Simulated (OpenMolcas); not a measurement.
**A workflow on PH (SMILES [PH])**

We compute the energy (UHF/pcseg-0), then a single-point energy (CASSCF(2,2)/pcseg-0), then the energy (CASPT2(2,2)/pcseg-0), then the energy (SC-NEVPT2(2,2)/pcseg-0), then a single-point energy (MRCI(2,2)/pcseg-0) of PH. 

The calculation is run with OpenMolcas 26.06.

## Step 1: Starting point

The species is PH (2 atoms), meant as a triplet with charge 0. SMILES: `[PH]`. The shape is that of a PBE0-D4/def2-TZVP optimisation.

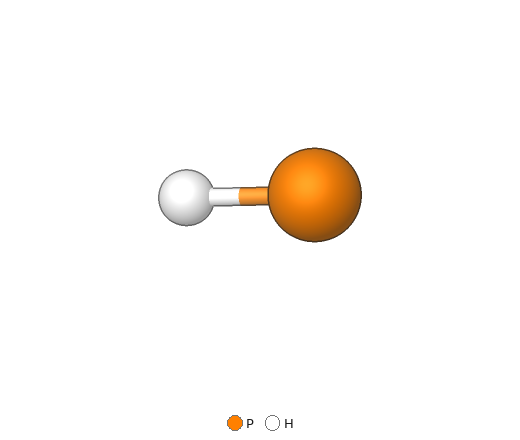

The structure, seen from a chosen angle (phosphorus orange, hydrogen white).

## Step 2: A single-point energy at UHF/pcseg-0 (run 1)

struct.xyz

```xyz
2

P      0.000000     0.000000    -0.014610
H      0.000000     0.000000     1.413680
```

step1.input

```
&GATEWAY
  BasLib
  $CurrDir
  Coord
  struct.xyz
  Basis
  pcseg-0
  Group
  NoSym

&SEWARD

&SCF
  UHF
  Spin
  3
  Scramble
  0.25
  PrOrbitals
  1 1
```

The basis set pcseg-0 is read from a file made from the Basis Set Exchange's data (not shown).

The run is started by

```bash
$ export MOLCAS_MEM=1860
$ pymolcas step1.input > step1.log
```

Standard output:

```text
--- Start Module: gateway ---
[...]
--- Stop Module: gateway /rc=_RC_ALL_IS_WELL_ ---
--- Start Module: seward ---
[...]
      Basis functions           15
--- Stop Module: seward /rc=_RC_ALL_IS_WELL_ ---
--- Start Module: scf ---
[...]
       Convergence after  13 Iterations
[...]
::    Total SCF energy                               -340.8436450076
[...]
      Total spin, S                                     1.0034270296
[...]
      Total electronic charge=   16.000000
      Total            charge=   -0.000000
[...]
      Dipole Moment (debye):
      Origin of the operator (angstrom)=    0.0000    0.0000    0.0304
                   X= -8.2001E-06               Y=  2.4760E-05               Z=  1.0213E+00           Total=  1.0213E+00
      Quadrupole Moment (debye*angstrom):
[...]
--- Stop Module: scf /rc=_RC_ALL_IS_WELL_ ---
[...]
```

Run time: 1.7 s. Hardware: 1 thread of Arm Neoverse V1, shared host; peak memory 0.37 GiB.

## Step 3: The energy at CASSCF(2,2)/pcseg-0 (run 2)

struct.xyz is that of step 2.

step2.input

```
&GATEWAY
BasLib=$CurrDir
Coord=struct.xyz
Basis=pcseg-0
Group=NoSym
&SEWARD
&RASSCF
FileOrb=$CurrDir/step1.UnaOrb
Spin=3
Nactel=2 0 0
Inactive=7
Ras2=2
OrbListing=Nothing
```

The basis set pcseg-0 is read from a file made from the Basis Set Exchange's data (not shown).

The run is started by

```bash
$ export MOLCAS_MEM=1860
$ pymolcas step2.input > step2.log
```

Standard output:

```text
--- Start Module: gateway ---
[...]
--- Stop Module: gateway /rc=_RC_ALL_IS_WELL_ ---
--- Start Module: seward ---
[...]
      Basis functions           15
--- Stop Module: seward /rc=_RC_ALL_IS_WELL_ ---
--- Start Module: rasscf ---
[...]
      Number of active orbitals                  2
[...]
      Spin quantum number                      1.0
[...]
      Active orbitals                            2
[...]
      Number of CSFs                             1
[...]
      Number of root(s) required                 1
[...]
      Convergence after  7 iterations
[...]
      printout of CI-coefficients larger than  0.05 for root  1
      energy=    -340.841076
      conf/sym  11     Coeff  Weight
             1  uu   1.00000 1.00000
      Natural orbitals and occupation numbers for root  1
      sym 1:   1.000000   1.000000
      ************************************************************************************************************************
      *                                                    Final results                                                     *
[...]
::    RASSCF root number  1 Total energy:   -340.84107566
[...]
      Total electronic charge=   16.000000
      Total            charge=   -0.000000
[...]
      Dipole Moment (debye):
      Origin of the operator (angstrom)=    0.0000    0.0000    0.0304
                   X= -2.8511E-06               Y=  8.4824E-06               Z=  9.7852E-01           Total=  9.7852E-01
      Quadrupole Moment (debye*angstrom):
[...]
--- Stop Module: rasscf /rc=_RC_ALL_IS_WELL_ ---
[...]
```

It took 1.7 s on 1 thread of Arm Neoverse V1, shared host; peak memory 0.37 GiB.

## Step 4: A single-point energy at CASPT2(2,2)/pcseg-0 (run 3)

struct.xyz is that of step 3.

step3.input

```
&GATEWAY
BasLib=$CurrDir
Coord=struct.xyz
Basis=pcseg-0
Group=NoSym
&SEWARD
&RASSCF
FileOrb=$CurrDir/step2.RasOrb
Spin=3
Nactel=2 0 0
Inactive=7
Ras2=2
OrbListing=Nothing
&CASPT2
Imaginary=0.1
Frozen=5
```

The basis set pcseg-0 is read from a file made from the Basis Set Exchange's data (not shown).

The run is started by

```bash
$ export MOLCAS_MEM=1860
$ pymolcas step3.input > step3.log
```

Standard output:

```text
--- Start Module: gateway ---
[...]
--- Stop Module: gateway /rc=_RC_ALL_IS_WELL_ ---
[...]
      Basis functions           15
[...]
--- Start Module: rasscf ---
[...]
      Number of active orbitals                  2
[...]
      Spin quantum number                      1.0
[...]
      Active orbitals                            2
[...]
      Number of CSFs                             1
[...]
      Number of root(s) required                 1
[...]
      Convergence after  4 iterations
[...]
      printout of CI-coefficients larger than  0.05 for root  1
      energy=    -340.841076
      conf/sym  11     Coeff  Weight
             1  uu   1.00000 1.00000
      Natural orbitals and occupation numbers for root  1
      sym 1:   1.000000   1.000000
      ************************************************************************************************************************
      *                                                    Final results                                                     *
[...]
::    RASSCF root number  1 Total energy:   -340.84107566
[...]
      Total electronic charge=   16.000000
      Total            charge=   -0.000000
[...]
      Dipole Moment (debye):
      Origin of the operator (angstrom)=    0.0000    0.0000    0.0304
                   X= -8.0515E-07               Y=  2.4059E-06               Z=  9.7852E-01           Total=  9.7852E-01
      Quadrupole Moment (debye*angstrom):
[...]
--- Stop Module: rasscf /rc=_RC_ALL_IS_WELL_ ---
--- Start Module: caspt2 ---
[...]
 ###    WARNING: User changed nr of frozen orbitals.                         ###
 ###############################################################################
[...]
      E2 (Variational):          -0.0327065301
      Total energy:            -340.8737821881
[...]
      Reference weight:           0.98454
[...]
::    CASPT2 Root  1     Total energy:   -340.87378219
[...]
--- Stop Module: caspt2 /rc=_RC_ALL_IS_WELL_ ---
[...]
```

Run time: 1.7 s. Hardware: 1 thread of Arm Neoverse V1, shared host; peak memory 0.37 GiB.

## Step 5: A single-point energy at SC-NEVPT2(2,2)/pcseg-0 (run 4)

struct.xyz is that of step 4.

step4.input

```
* HP NEVPT2
>>> EXPORT MOLCAS_PRINT=2

&GATEWAY
  BasLib=$CurrDir
  Coord=struct.xyz
  Basis=pcseg-0
  Group=NoSym

&SEWARD

&RASSCF
  FileOrb=$CurrDir/step2.RasOrb
  Spin=3
  Nactel=2 0 0
  Inactive=7
  Ras2=2
  OrbListing=Nothing

&CASPT2
  SC-NEVPT2
  Frozen=5
```

The basis set pcseg-0 is read from a file made from the Basis Set Exchange's data (not shown).

The run is started by

```bash
$ export MOLCAS_MEM=1860
$ pymolcas step4.input > step4.log
```

Standard output:

```text
--- Start Module: gateway ---

                                              &GATEWAY

                       available to each process: 1.9 GB of memory, 1 thread

 Basis Set     1 Label: P.PCSEG-0
 Basis set is read from library:.
 basistype.tbl is not found

 Basis Set     2 Label: H.PCSEG-0
 Basis set is read from library:.
 basistype.tbl is not found

++    Symmetry information:
      ---------------------

                    Character Table for C1

                             E
                    a        1  x, y, xy, Rz, z, xz, Ry, yz, Rx, I
--

++    Basis set information:
      ----------------------

      Basis set label: P.PCSEG-0.........

[... 151 lines left out ...]
                                         RASSCF iterations: Energy and convergence statistics
[... 19 lines left out ...]
      printout of CI-coefficients larger than  0.05 for root  1
[... 4 lines left out ...]
      Natural orbitals and occupation numbers for root  1
[... 10 lines left out ...]
      RASSCF energy for state  1                   -340.84107566
[... 13 lines left out ...]
      Von Neumann Entropy (Root   1) =  1.00000
[... 57 lines left out ...]
      Spin density orbitals for root   1 are written to the SPDORB.1 file
[... 74 lines left out ...]
 Compute H0 matrices for state    1
[... 4 lines left out ...]
********************************************************************************
  NEVPT2 EQUATION SOLUTION
--------------------------------------------------------------------------------
 ###############################################################################
 ###    Location: AixRd                                                      ###
 ###    File: LUCIEX                                                         ###
 ###    Premature abort while reading buffer from disk                       ###
 ###    End of file reached                                                  ###
 ###############################################################################

--- Stop Module: caspt2 /rc=-6 ---

.########################.
.# Non-zero return code #.
.########################.

    Timing: Wall=1.46 User=1.11 System=0.34
```

Run time: 1.7 s. Hardware: 1 thread of Arm Neoverse V1, shared host; peak memory 0.37 GiB.

The job broke off with an error.

## Step 6: A single-point energy at MRCI(2,2)/pcseg-0 (run 5)

struct.xyz is that of step 5.

step5.inp

```
>>> EXPORT MOLCAS_PRINT=2

&GATEWAY
  BASLIB = $CurrDir
  COORD = struct.xyz
  BASIS = pcseg-0
  GROUP = NoSym

&SEWARD

&RASSCF
  FILEORB = $CurrDir/step2.RasOrb
  SPIN = 3
  NACTEL = 2 0 0
  INACTIVE = 7
  RAS2 = 2
  ORBLISTING = Nothing

&MOTRA
  LUMORB
  FROZEN = 5

&GUGA
  ELECTRONS = 6
  SPIN = 3
  INACTIVE = 2
  ACTIVE = 2
  CIALL = 1

&MRCI
  SDCI
```

The basis set pcseg-0 is read from a file made from the Basis Set Exchange's data (not shown).

The run is started by

```bash
$ export MOLCAS_MEM=1860
$ pymolcas step5.inp > step5.log
```

Standard output:

```text
--- Start Module: gateway ---
[...]
--- Stop Module: gateway /rc=_RC_ALL_IS_WELL_ ---
[...]
      Basis functions           15
[...]
      Number of active orbitals                  2
[...]
      Spin quantum number                      1.0
[...]
      Active orbitals                            2
[...]
      Number of CSFs                             1
[...]
      Number of root(s) required                 1
[...]
      Convergence after  4 iterations
[...]
      printout of CI-coefficients larger than  0.05 for root  1
      energy=    -340.841076
      conf/sym  11     Coeff  Weight
             1  uu   1.00000 1.00000
      Natural orbitals and occupation numbers for root  1
      sym 1:   1.000000   1.000000
      ************************************************************************************************************************
      *                                                    Final results                                                     *
[...]
::    RASSCF root number  1 Total energy:   -340.84107566
[...]
      Dipole Moment (debye):
      Origin of the operator (angstrom)=    0.0000    0.0000    0.0304
                   X= -8.0515E-07               Y=  2.4059E-06               Z=  9.7852E-01           Total=  9.7852E-01
      Quadrupole Moment (debye*angstrom):
[...]
      *** WARNING: Default frozen orbitals is overwritten by user input.
      *** Default values:   5
[...]
--- Start Module: guga ---
[...]
--- Stop Module: guga /rc=_RC_ALL_IS_WELL_ ---
--- Start Module: mrci ---
[...]
       (But an ACPF correction will be computed)
       USE THE DEFAULT ACPF G-VALUE GFAC=  0.33333333333333331
[...]
                      CI ENERGY:  -340.88456759
[...]
                ACPF CORRECTION:    -0.00088552
[...]
      Total electronic charge=   16.000000
      Total            charge=   -0.000000
[...]
     ACPF CORRECTION:     -0.00088552
[...]
  CI State   1     Total energy:   -340.88456759     QDav:     -0.00134195     QACPF:     -0.00088552
[...]
--- Stop Module: mrci /rc=_RC_ALL_IS_WELL_ ---
[...]
```

Run time: 1.8 s. Hardware: 1 thread of Arm Neoverse V1, shared host; peak memory 0.37 GiB.

## Step 7: Summary of results

| quantity | value |
| --- | --- |
| run 1, UHF/pcseg-0: total energy | -340.84365 Eh |
| run 1, UHF/pcseg-0: dipole moment | 1.02 D |
| run 1, UHF/pcseg-0: HOMO energy (highest over α and β) | -10.58 eV |
| run 1, UHF/pcseg-0: LUMO energy (lowest over α and β) | 1.55 eV |
| run 1, UHF/pcseg-0: ⟨S²⟩ | 2.010 |
| run 2, CASSCF(2,2)/pcseg-0: total energy | -340.84108 Eh |
| run 2, CASSCF(2,2)/pcseg-0: dipole moment (CASSCF density) | 0.98 D |
| run 3, CASPT2(2,2)/pcseg-0: total energy | -340.87378 Eh |
| run 3, CASPT2(2,2)/pcseg-0: dipole moment (CASSCF density) | 0.98 D |
| run 5, MRCI(2,2)/pcseg-0: total energy | -340.88457 Eh |
| run 5, MRCI(2,2)/pcseg-0: dipole moment (CASSCF density) | 0.98 D |
| run 4, SC-NEVPT2(2,2)/pcseg-0 | no result (crashed) |

**Reading.** 1 of the 5 runs did not end normally.
